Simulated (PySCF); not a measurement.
**Run report: CH8AsGa2N, geometry relaxation (part 2 of 2)**

The same run, continued: CH8AsGa2N; PBE0-D3(BJ)/def2-SVP geometry optimisation, gas phase (PySCF 2.14.0). 

Geometry of the input (Å):
```
Ga 1.5448  0.1021  0.9016
As 1.0879  0.6618  -1.4434
Ga 0.5361  -1.7106  -1.2150
N  -0.0561  1.1672  0.1562
C  -1.5015  0.7886  0.0639
H  0.9273  -1.1018  1.6701
H  2.3508  1.1105  1.7979
H  1.4965  -2.8665  -1.8198
H  -0.7373  -2.4175  -0.5506
H  -0.0188  2.1776  0.2614
H  -1.5853  -0.3000  0.0594
H  -2.0310  1.1580  0.9613
H  -2.0032  1.2131  -0.8358
```

Trajectory as extended XYZ, continued:
```
13
Properties=species:S:1:pos:R:3:forces:R:3 step=11 energy=-168208.47070
Ga    1.4484    0.1316    0.8844    0.0474   0.1399  -0.1031
As    1.0367    0.5878   -1.4915    0.0023   0.0311  -0.0370
Ga    0.5923   -1.7582   -1.0744    0.0040  -0.0400   0.0423
N    -0.1066    1.1667    0.0687   -0.0214  -0.0734   0.0422
C    -1.5237    0.8360    0.1362   -0.0061   0.0061  -0.0014
H     0.8963   -1.3357    1.1995   -0.0293  -0.0315  -0.0018
H     2.3879    0.9878    1.7764   -0.0051  -0.0589   0.0526
H     1.7521   -2.7258   -1.5043    0.0028   0.0044   0.0062
H    -0.8125   -2.2984   -0.6221   -0.0077   0.0142  -0.0103
H     0.0308    2.1722    0.1654    0.0050   0.0011   0.0065
H    -1.6608   -0.2404   -0.0320    0.0045  -0.0012   0.0215
H    -1.9287    1.0810    1.1314   -0.0022   0.0209  -0.0052
H    -2.1020    1.3780   -0.6302    0.0058  -0.0128  -0.0123
13
Properties=species:S:1:pos:R:3:forces:R:3 step=12 energy=-168208.48844
Ga    1.4708    0.1561    0.8392    0.0171   0.0045  -0.1096
As    1.0356    0.6160   -1.5186   -0.0557  -0.0328   0.0170
Ga    0.6021   -1.7437   -1.0290    0.0043   0.0274   0.0404
N    -0.1036    1.1646    0.0666   -0.0811   0.0869  -0.0040
C    -1.5188    0.8223    0.1476    0.0369   0.0087   0.0247
H     0.8575   -1.3307    1.0587    0.0838  -0.0137   0.0348
H     2.3939    0.9235    1.8204   -0.0094  -0.0709   0.0546
H     1.7558   -2.7252   -1.4377    0.0165   0.0020   0.0324
H    -0.8305   -2.2477   -0.6283   -0.0273  -0.0165  -0.0487
H     0.0203    2.1716    0.1676    0.0026  -0.0013  -0.0114
H    -1.6460   -0.2636    0.0478    0.0082   0.0087  -0.0117
H    -1.9287    1.1259    1.1243    0.0022   0.0120   0.0040
H    -2.0980    1.3134   -0.6511    0.0018  -0.0151  -0.0226
13
Properties=species:S:1:pos:R:3:forces:R:3 step=13 energy=-168208.49068
Ga    1.5015    0.1865    0.7831    0.0234  -0.0020  -0.2130
As    1.0206    0.6394   -1.5491   -0.0823  -0.0905   0.0807
Ga    0.5985   -1.7333   -0.9590    0.0278   0.0223  -0.1705
N    -0.1043    1.1657    0.0668   -0.1182   0.2362  -0.0105
C    -1.5169    0.8151    0.1671    0.0688   0.0070   0.0390
H     0.8530   -1.3288    0.8985    0.0881  -0.0387   0.2663
H     2.4072    0.8344    1.8568   -0.0173  -0.0808   0.0859
H     1.7816   -2.7024   -1.3015    0.0135  -0.0187   0.0114
H    -0.8750   -2.2235   -0.7196   -0.0038  -0.0139  -0.0143
H     0.0065    2.1744    0.1671    0.0095  -0.0011  -0.0214
H    -1.6343   -0.2761    0.1542   -0.0048   0.0020  -0.0405
H    -1.9335    1.1941    1.1141    0.0011  -0.0034   0.0071
H    -2.0946    1.2370   -0.6711   -0.0060  -0.0184  -0.0202
13
Properties=species:S:1:pos:R:3:forces:R:3 step=14 energy=-168208.50149
Ga    1.4920    0.1776    0.8036   -0.0390  -0.0835  -0.1456
As    1.0169    0.6239   -1.5399   -0.0564  -0.0838   0.1024
Ga    0.5972   -1.7492   -1.0013    0.0341   0.0921   0.0074
N    -0.1081    1.1699    0.0660   -0.0393   0.1380  -0.0135
C    -1.5209    0.8256    0.1670    0.0492  -0.0026   0.0029
H     0.8739   -1.3306    1.0119    0.0342   0.0020  -0.0321
H     2.4085    0.8707    1.8412   -0.0001  -0.0325   0.0584
H     1.7845   -2.7152   -1.3430    0.0098  -0.0048   0.0194
H    -0.8691   -2.2552   -0.7479    0.0127   0.0007   0.0394
H     0.0109    2.1784    0.1569    0.0073  -0.0007  -0.0125
H    -1.6426   -0.2646    0.1315   -0.0047  -0.0087  -0.0167
H    -1.9324    1.1874    1.1231    0.0017  -0.0041  -0.0002
H    -2.1005    1.2638   -0.6618   -0.0094  -0.0120  -0.0093
13
Properties=species:S:1:pos:R:3:forces:R:3 step=15 energy=-168208.50605
Ga    1.4831    0.1635    0.7886    0.0208   0.0134  -0.0519
As    1.0039    0.6272   -1.5457   -0.0194  -0.0363   0.0422
Ga    0.6118   -1.7446   -0.9971   -0.0328  -0.0038   0.0334
N    -0.1122    1.1782    0.0619   -0.0308   0.0450   0.0005
C    -1.5250    0.8353    0.1649    0.0198  -0.0092  -0.0130
H     0.8662   -1.3466    0.9918    0.0530   0.0266  -0.0088
H     2.4016    0.8388    1.8387   -0.0138  -0.0374   0.0340
H     1.8007   -2.7092   -1.3395    0.0040   0.0151   0.0011
H    -0.8426   -2.2591   -0.6987   -0.0111  -0.0073  -0.0199
H     0.0133    2.1856    0.1565    0.0021  -0.0052  -0.0086
H    -1.6490   -0.2547    0.1201    0.0089  -0.0006  -0.0073
H    -1.9337    1.1897    1.1249    0.0013  -0.0011   0.0025
H    -2.1078    1.2786   -0.6591   -0.0019   0.0007  -0.0044
13
Properties=species:S:1:pos:R:3:forces:R:3 step=16 energy=-168208.50957
Ga    1.4919    0.1708    0.7728    0.0409   0.0440  -0.0370
As    0.9949    0.6303   -1.5507   -0.0068  -0.0264   0.0173
Ga    0.6038   -1.7421   -0.9761   -0.0152  -0.0202  -0.0101
N    -0.1132    1.1844    0.0614   -0.0107   0.0325   0.0125
C    -1.5236    0.8354    0.1660    0.0045  -0.0103  -0.0115
H     0.8820   -1.3498    0.9606    0.0096   0.0033   0.0244
H     2.4017    0.8078    1.8541   -0.0179  -0.0263   0.0222
H     1.8042   -2.6946   -1.3104   -0.0016   0.0013  -0.0081
H    -0.8570   -2.2590   -0.7131    0.0035  -0.0024  -0.0059
H     0.0105    2.1921    0.1539   -0.0063  -0.0021  -0.0060
H    -1.6404   -0.2561    0.1380    0.0015   0.0048  -0.0031
H    -1.9376    1.2035    1.1185   -0.0015  -0.0051   0.0031
H    -2.1070    1.2599   -0.6677    0.0001   0.0068   0.0021
13
Properties=species:S:1:pos:R:3:forces:R:3 step=17 energy=-168208.51050
Ga    1.4975    0.1758    0.7671    0.0265   0.0318  -0.0283
As    0.9891    0.6280   -1.5515    0.0018  -0.0119   0.0043
Ga    0.6007   -1.7463   -0.9691   -0.0030   0.0020  -0.0138
N    -0.1137    1.1885    0.0621    0.0040   0.0077   0.0083
C    -1.5234    0.8380    0.1662   -0.0046  -0.0083  -0.0066
H     0.8909   -1.3485    0.9549   -0.0090  -0.0121   0.0210
H     2.3993    0.7951    1.8648   -0.0098  -0.0106   0.0155
H     1.8052   -2.6909   -1.3106   -0.0026  -0.0011  -0.0032
H    -0.8602   -2.2669   -0.7162    0.0034   0.0000   0.0042
H     0.0089    2.1965    0.1520   -0.0021   0.0017  -0.0083
H    -1.6380   -0.2538    0.1433   -0.0024  -0.0005  -0.0012
H    -1.9403    1.2102    1.1159   -0.0013  -0.0061   0.0024
H    -2.1057    1.2568   -0.6713   -0.0008   0.0075   0.0056
13
Properties=species:S:1:pos:R:3:forces:R:3 step=18 energy=-168208.51085
Ga    1.5011    0.1783    0.7646    0.0120   0.0130  -0.0102
As    0.9884    0.6278   -1.5520    0.0061  -0.0032  -0.0002
Ga    0.5980   -1.7458   -0.9680    0.0041   0.0030  -0.0006
N    -0.1129    1.1906    0.0615    0.0023  -0.0071   0.0048
C    -1.5220    0.8372    0.1647   -0.0058   0.0004   0.0004
H     0.8943   -1.3473    0.9574   -0.0105  -0.0068   0.0015
H     2.3960    0.7901    1.8723   -0.0037  -0.0010   0.0058
H     1.8012   -2.6901   -1.3147   -0.0016  -0.0024  -0.0017
H    -0.8622   -2.2656   -0.7111    0.0012  -0.0003   0.0022
H     0.0085    2.1989    0.1499   -0.0042   0.0016  -0.0070
H    -1.6347   -0.2547    0.1398   -0.0006   0.0010  -0.0020
H    -1.9401    1.2064    1.1151    0.0012  -0.0042   0.0022
H    -2.1051    1.2568   -0.6719   -0.0004   0.0060   0.0048
```

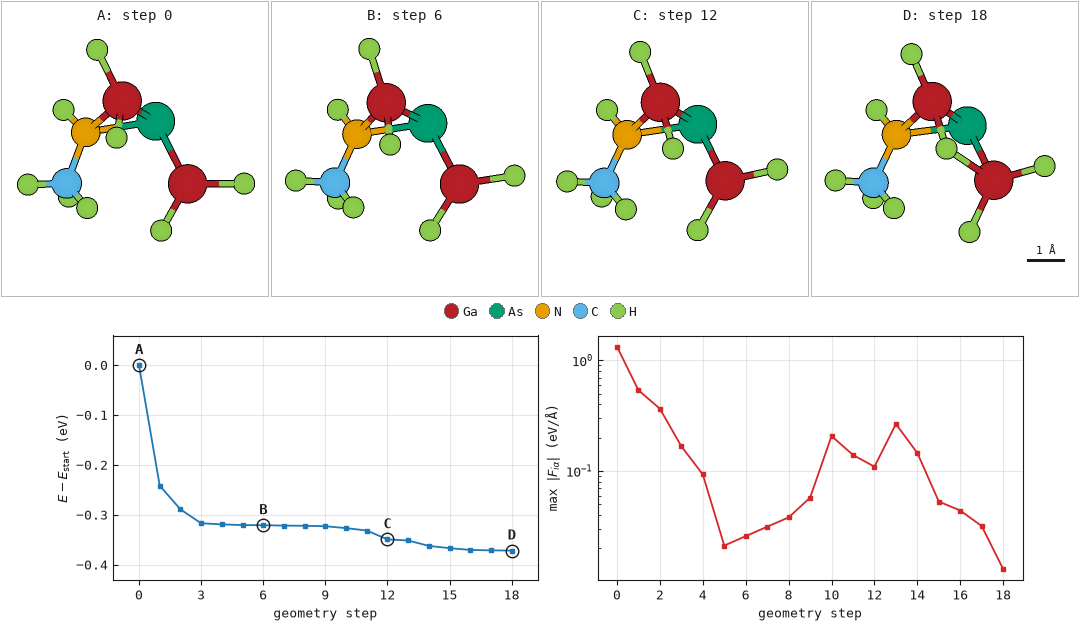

**Figure 1.** Frames of the relaxation (ball-and-stick view, seen at a tilt) above the curves, on which the letters mark them (steps are counted from 0).

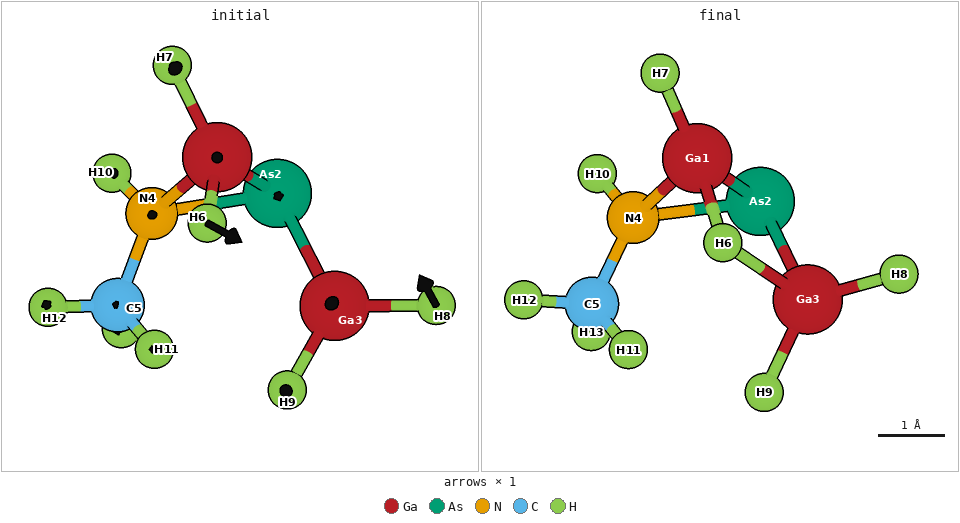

**Figure 2.** Before (left) and after (right) the relaxation, at one scale (ball-and-stick view, seen at a tilt). The black arrows give the displacements, at true length. The largest move after the best rigid fit is that of H6, 0.73 Å. By element the largest moves are H 0.73 Å, Ga 0.29 Å, As 0.15 Å, N 0.13 Å, C 0.09 Å. Among the contacts that change: Ga3–H6 2.974 → 1.988 Å, Ga1–H6 1.556 → 1.653 Å, Ga3–H8 1.620 → 1.568 Å, N4–C5 1.497 → 1.456 Å. Among the angles that change: As2–Ga1–H6 125.1° → 101.9°, As2–Ga1–H7 119.6° → 137.3°, H8–Ga3–H9 108.1° → 123.4°. The energy falls by 0.371 eV in 18 geometry steps. Largest force component: 1.3 eV/Å at the start, 0.013 eV/Å at the end. (Atoms are counted from 1 in the order of the input.)

Results in brief:

```json
{"quantity": "outcome", "value": "converged"}
{"quantity": "total energy", "value": "−6181.548809 hartree"}
{"quantity": "dipole moment", "value": "3.14 D"}
{"quantity": "point group", "value": "C1"}
{"quantity": "wall time", "value": "5.9 min"}
{"quantity": "peak memory", "value": "0.86 GiB"}
```

Hardware: one thread of Arm Neoverse V2. The host was shared with other jobs.
